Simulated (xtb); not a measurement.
Energy and gradient calculation, with input and output: SnN2H4

System: SnN2H4 (Sn(NH2)2), SMILES [NH2][Sn][NH2].
Method: GFN0-xTB (xtb 6.7.1).

The geometry comes from this level: GFN2-xTB.

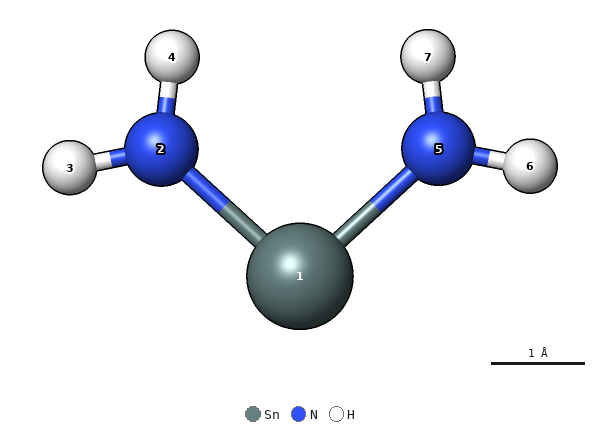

Fig. 1: The structure as given in the input (ball-and-stick view, seen on its broad side; atoms are numbered from 1 in the order of the input). Sticks mark near contacts.

The input (in.coord)
```
$coord angs
     0.0065300     0.6472700    -1.2645700  Sn
     1.4985100    -0.0125400    -0.0358800  N
     2.4885600     0.0423200    -0.2204000  H
     1.3776200    -0.4610000     0.8600600  H
    -1.4974200     0.0422500    -0.0224600  N
    -2.4866300     0.1561700    -0.1874300  H
    -1.3871700    -0.4144700     0.8706700  H
$end
```

Hardware: 1 thread of AMD EPYC (Zen 5), 192 GiB of memory available, shared host.

Run as:
```bash
xtb in.coord --grad --gfn 0 --chrg 0 -P 1 | tee in.out
```

Output
```
* xtb version 6.7.1
   ID    Z sym.   atoms
    1   50 Sn     1
    2    7 N      2, 5
    3    1 H      3, 4, 6, 7

           -------------------------------------------------
          |                Calculation Setup                |
           -------------------------------------------------

          program call               : xtb in.coord --grad --gfn 0 --chrg 0 -P 1
          coordinate file            : in.coord
          omp threads                :                     1

           -------------------------------------------------
          |                 G F N 0 - x T B                 |
           -------------------------------------------------

      * Hamiltonian:
        H0-scaling (s, p, d)           2.000000    2.486800    2.270000
        zeta-weighting                 1.000000
      * Dispersion:
        s8                             2.850000
        a1                             0.800000
        a2                             4.600000
        s9                             0.000000
      * Repulsion:
        kExp                           1.500000
        rExp                           1.000000
      * Coulomb:
        alpha                          0.000000
        third order                    atomic
        anisotropic                    false
      * Polar bond correction:
        rad-shift                      0.053700
        strength                      -0.012900
        en-exp                         3.484700
        en-scale                       0.509700

          ...................................................
          :                      SETUP                      :
          :.................................................:
          :  # basis functions                  26          :
          :  # atomic orbitals                  25          :
          :  # shells                           15          :
          :  # electrons                        18          :
          :  electronic temp.          300.0000000     K    :
          :  accuracy                    1.0000000          :
          :  -> integral cutoff          0.2500000E+02      :
          :  -> integral neglect         0.1000000E-07      :
          ...................................................
  Checking positiv definite overlap ...  done.

         #    Occupation            Energy/Eh            Energy/eV
      -------------------------------------------------------------
         1        2.0000           -0.7933396             -21.5879
       ...           ...                  ...                  ...
         3        2.0000           -0.6682616             -18.1843
         4        2.0000           -0.5659860             -15.4013
         5        2.0000           -0.5601480             -15.2424
         6        2.0000           -0.5148470             -14.0097
         7        2.0000           -0.4680248             -12.7356
         8        2.0000           -0.4607976             -12.5389
         9        2.0000           -0.4440741             -12.0839 (HOMO)
        10                         -0.2766482              -7.5280 (LUMO)
        11                         -0.1986683              -5.4060
        12                         -0.1891324              -5.1466
        13                         -0.1558539              -4.2410
        14                         -0.1488133              -4.0494
       ...                                ...                  ...
        25                          0.5602489              15.2451
      -------------------------------------------------------------
                  HL-Gap            0.1674259 Eh            4.5559 eV
             Fermi-level            0.0000000 Eh            0.0000 eV

 EHT (total)                   0 d,  0 h,  0 min,  0.001 sec
 EHT setup                      ...        0 min,  0.000 sec (  5.132%)
 Coordination number            ...        0 min,  0.000 sec (  2.805%)
 EEQ model density              ...        0 min,  0.000 sec (  2.228%)
 D4 Dispersion                  ...        0 min,  0.000 sec (  8.779%)
 Integral evaluation            ...        0 min,  0.000 sec ( 24.898%)
 Cholesky factorization         ...        0 min,  0.000 sec (  1.875%)
 Zeroth order Hamiltonian       ...        0 min,  0.000 sec ( 15.310%)
 Gradient calculation           ...        0 min,  0.000 sec ( 34.112%)

         :::::::::::::::::::::::::::::::::::::::::::::::::::::
         ::                     SUMMARY                     ::
         :::::::::::::::::::::::::::::::::::::::::::::::::::::
         :: total energy             -10.418816828695 Eh    ::
         :: gradient norm              0.032109333781 Eh/a0 ::
         :: HOMO-LUMO gap              4.555890581149 eV    ::
         ::.................................................::
         :: H0 energy                -10.319605177664 Eh    ::
         :: repulsion energy           0.094031314542 Eh    ::
         :: electrostat energy        -0.191977126553 Eh    ::
         :: -> Gsolv                   0.000000000000 Eh    ::
         ::    -> Gsasa                0.000000000000 Eh    ::
         ::    -> Gshift               0.000000000000 Eh    ::
         :: dispersion energy         -0.001265839020 Eh    ::
         :: short-range corr.          0.000000000000 Eh    ::
         :: add. restraining           0.000000000000 Eh    ::
         :: total charge              -0.000000000000 e     ::
         :::::::::::::::::::::::::::::::::::::::::::::::::::::

           -------------------------------------------------
          |                Property Printout                |
           -------------------------------------------------

    * Orbital Energies and Occupations

         #    Occupation            Energy/Eh            Energy/eV
      -------------------------------------------------------------
         1        2.0000           -0.7933396             -21.5879
         2        2.0000           -0.6843238             -18.6214
         3        2.0000           -0.6682616             -18.1843
         4        2.0000           -0.5659860             -15.4013
         5        2.0000           -0.5601480             -15.2424
         6        2.0000           -0.5148470             -14.0097
         7        2.0000           -0.4680248             -12.7356
         8        2.0000           -0.4607976             -12.5389
         9        2.0000           -0.4440741             -12.0839 (HOMO)
        10                         -0.2766482              -7.5280 (LUMO)
        11                         -0.1986683              -5.4060
        12                         -0.1891324              -5.1466
        13                         -0.1558539              -4.2410
        14                         -0.1488133              -4.0494
        15                         -0.1270081              -3.4561
        16                         -0.0695084              -1.8914
        17                         -0.0379360              -1.0323
        18                         -0.0369438              -1.0053
        19                          0.1011828               2.7533
        20                          0.1839528               5.0056
       ...                                ...                  ...
        25                          0.5602489              15.2451
      -------------------------------------------------------------
                  HL-Gap            0.1674259 Eh            4.5559 eV
             Fermi-level            0.0000000 Eh            0.0000 eV

     #   Z          covCN         q      C6AA      α(0)
     1  50 Sn       1.647     0.871   437.156    44.499
     2   7 N        2.543    -1.269    66.923    12.245
     3   1 H        0.861     0.399     0.481     1.087
     4   1 H        0.861     0.435     0.421     1.016
     5   7 N        2.543    -1.268    66.862    12.240
     6   1 H        0.861     0.398     0.483     1.088
     7   1 H        0.861     0.434     0.421     1.017

 Mol. C6AA /au·bohr⁶  :       1558.941918
 Mol. C8AA /au·bohr⁸  :     100767.004619
 Mol. α(0) /au        :         73.193093

Wiberg/Mayer (AO) data.
largest (>0.10) Wiberg bond orders for each atom

 ---------------------------------------------------------------------------
     #   Z sym  total        # sym  WBO       # sym  WBO       # sym  WBO
 ---------------------------------------------------------------------------
     1  50 Sn   2.211 --     5 N    1.100     2 N    1.099
     2   7 N    3.060 --     1 Sn   1.099     4 H    0.963     3 H    0.963
     3   1 H    0.972 --     2 N    0.963
     4   1 H    0.969 --     2 N    0.963
     5   7 N    3.059 --     1 Sn   1.100     7 H    0.963     6 H    0.963
     6   1 H    0.972 --     5 N    0.963
     7   1 H    0.969 --     5 N    0.963
 ---------------------------------------------------------------------------

Topologies differ in total number of bonds
Writing topology from bond orders to xtbtopo.mol

 dipole moment from electron density (au)
     X       Y       Z
   0.0015   0.2758  -0.5368  total (Debye):    1.534

           -------------------------------------------------
          | TOTAL ENERGY              -10.418816828695 Eh   |
          | GRADIENT NORM               0.032109333781 Eh/α |
          | HOMO-LUMO GAP               4.555890581149 eV   |
           -------------------------------------------------

------------------------------------------------------------------------
------------------------------------------------------------------------
 total:
 *  cpu-time:     0 d,  0 h,  0 min,  0.008 sec
 * ratio c/w:     1.000 speedup
 SCF:
 *  cpu-time:     0 d,  0 h,  0 min,  0.001 sec
 * ratio c/w:     0.998 speedup
```

Standard error
```
normal termination of xtb
```

Results in brief

- outcome: converged
- electrons treated: 18
- total energy: −10.418817 hartree
- dispersion energy: −0.001266 hartree
- basis functions: 26
- largest force: 1.345 eV/Å
- HOMO: −12.08 eV
- LUMO: −7.53 eV
- dipole moment: 1.53 D
- peak memory: 0.07 GiB
